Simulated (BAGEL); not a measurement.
# BH3 (borane): HF/def2-TZVPPD (density fitting with qzvpp-jkfit)

Aim: the energy change on altering one bond length of BH3 (borane) at HF/def2-TZVPPD (density fitting with qzvpp-jkfit), from 2 runs. 

Program for the calculation: BAGEL 1.2.2.

6 further runs of the same task are left out: 6 set aside as unsound or not needed. Runs told in other sessions of the task aren't counted.

## Step 1: The structure to begin with

The species is BH3 (4 atoms), meant as a singlet with charge 0. As SMILES, `B`. The shape is that of a PBE0-D4/def2-TZVP optimisation.

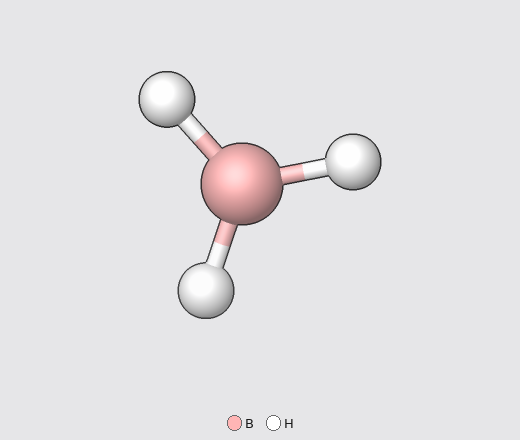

Viewed from a chosen angle; boron pink, hydrogen white.

## Step 2: A single-point energy at HF/def2-TZVPPD (density fitting with qzvpp-jkfit)

Contents of job.json:

```json
{ "bagel" : [

{
  "title" : "molecule",
  "basis" : "def2-tzvppd.json",
  "df_basis" : "qzvpp-jkfit",
  "angstrom" : true,
  "geometry" : [
    { "atom" : "B", "xyz" : [       0.013900,      -0.015100,      -0.005100 ] },
    { "atom" : "H", "xyz" : [       0.982200,       0.381700,       0.568800 ] },
    { "atom" : "H", "xyz" : [      -0.276200,      -1.171800,       0.043000 ] },
    { "atom" : "H", "xyz" : [      -0.664400,       0.744900,      -0.626900 ] }
  ]
},

{ "title" : "hf", "charge" : 0 },

{ "title" : "print", "file" : "orbitals.molden", "orbitals" : true }

]}
```

The basis set def2-TZVPPD is read from a file made from the Basis Set Exchange's data (not shown).

On the command line:

```
$ BAGEL_NUM_THREADS=1 BAGEL job.json > job.out
```

Output:

```text
* using 1 threads per process

  ===============================================================
  ===============================================================

  *** Geometry ***

  { "atom" : "B", "xyz" : [      0.026267,     -0.028535,     -0.009638 ] },
  { "atom" : "H", "xyz" : [      1.856089,      0.721308,      1.074876 ] },
  { "atom" : "H", "xyz" : [     -0.521942,     -2.214381,      0.081258 ] },
  { "atom" : "H", "xyz" : [     -1.255534,      1.407657,     -1.184669 ] },

  Number of auxiliary basis functions:      129

  Since a DF basis is specified, we compute 2- and 3-index integrals:
    o Being stored without compression. Storage requirement is 0.008 GB

  Number of basis functions:       88
  Number of electrons      :        8

    * METHOD: MOLECULE                             0.08

  *** RHF ***

  === Nuclear Repulsion ===
     7.4188382348

      * DIIS with orbital gradients will be used.

  === RHF iteration (def2-tzvppd.json) ===
      0        -26.37638860          0.01190640           0.01
      1        -26.39895368          0.00296657           0.01
      2        -26.40064843          0.00022388           0.01
      3        -26.40065968          0.00004319           0.01
      4        -26.40066012          0.00000619           0.01
      5        -26.40066012          0.00000063           0.01
      6        -26.40066012          0.00000009           0.01
      7        -26.40066012          0.00000001           0.01
    * SCF iteration converged.

    * Permanent dipole moment:
           (   -0.000026,     0.000014,     0.000069) a.u.

    * METHOD: HF                                   0.15

    * METHOD: PRINT                                0.03

  ===============================================================
```

It took 0.69 s on 1 thread of Intel Xeon Platinum 8259CL at 2.50GHz (Skylake/Cascade Lake), shared host; peak memory 0.081 GiB.

## Step 3: The distorted shape at the same level

Contents of job.json:

```json
{ "bagel": [

{
  "title": "molecule",
  "basis": "def2-tzvppd.json",
  "df_basis": "qzvpp-jkfit",
  "angstrom": "true",
  "geometry": [
    { "atom": "B", "xyz": [       0.158940,       0.563211,      -0.029148 ] },
    { "atom": "H", "xyz": [       1.127240,       0.960011,       0.544752 ] },
    { "atom": "H", "xyz": [      -0.276200,      -1.171800,       0.043000 ] },
    { "atom": "H", "xyz": [      -0.519360,       1.323211,      -0.650948 ] }
  ]
},

{
  "title": "hf"
},

{
  "title": "print",
  "file": "orbitals.molden",
  "orbitals": "true"
}

]}
```

The basis set def2-TZVPPD is read from a file made from the Basis Set Exchange's data (not shown).

On the command line:

```
$ BAGEL_NUM_THREADS=1 BAGEL job.json > job.out
```

Output:

```text
* using 1 threads per process

  ===============================================================
  ===============================================================

  *** Geometry ***

  { "atom" : "B", "xyz" : [      0.300353,      1.064315,     -0.055082 ] },
  { "atom" : "H", "xyz" : [      2.130175,      1.814158,      1.029432 ] },
  { "atom" : "H", "xyz" : [     -0.521942,     -2.214381,      0.081258 ] },
  { "atom" : "H", "xyz" : [     -0.981448,      2.500506,     -1.230113 ] },

  Number of auxiliary basis functions:      129

  Since a DF basis is specified, we compute 2- and 3-index integrals:
    o Being stored without compression. Storage requirement is 0.008 GB

  Number of basis functions:       88
  Number of electrons      :        8

    * METHOD: MOLECULE                             0.05

  *** RHF ***

  === Nuclear Repulsion ===
     6.5748026544

      * DIIS with orbital gradients will be used.

  === RHF iteration (def2-tzvppd.json) ===
      0        -26.29923973          0.01031746           0.01
      1        -26.32437394          0.00298692           0.01
      2        -26.32672114          0.00029134           0.01
      3        -26.32674684          0.00006746           0.01
      4        -26.32674852          0.00000694           0.01
      5        -26.32674854          0.00000137           0.01
      6        -26.32674854          0.00000027           0.01
      7        -26.32674854          0.00000004           0.01
      8        -26.32674854          0.00000001           0.01
    * SCF iteration converged.

    * Permanent dipole moment:
           (   -0.113643,    -0.453065,     0.018886) a.u.

    * METHOD: HF                                   0.14

    * METHOD: PRINT                                0.03

  ===============================================================
```

Wall time 0.55 s (1 thread of Intel Xeon Platinum 8259CL at 2.50GHz (Skylake/Cascade Lake), shared host); peak memory 0.14 GiB.

## Step 4: What came out

At HF/def2-TZVPPD (density fitting with qzvpp-jkfit):

| quantity | value |
| --- | --- |
| first shape: total energy | -26.40066 Eh |
| first shape: dipole moment | 0.00 D |
| first shape: HOMO energy | -13.55 eV |
| first shape: LUMO energy | 1.31 eV |
| first shape: HOMO–LUMO gap | 14.85 eV |
| distorted shape: total energy | -26.32675 Eh |
| distorted shape: dipole moment | 1.19 D |
| distorted shape: HOMO energy | -11.08 eV |
| distorted shape: LUMO energy | 1.15 eV |
| distorted shape: HOMO–LUMO gap | 12.23 eV |
| energy change with the B1–H3 bond stretched from 1.193 to 1.790 Å | 2.011 eV |

With the B1–H3 bond stretched from 1.193 to 1.790 Å the energy rises by 2.01 eV (46 kcal/mol). The first shape isn't relaxed at this level, so the change isn't measured from a minimum.
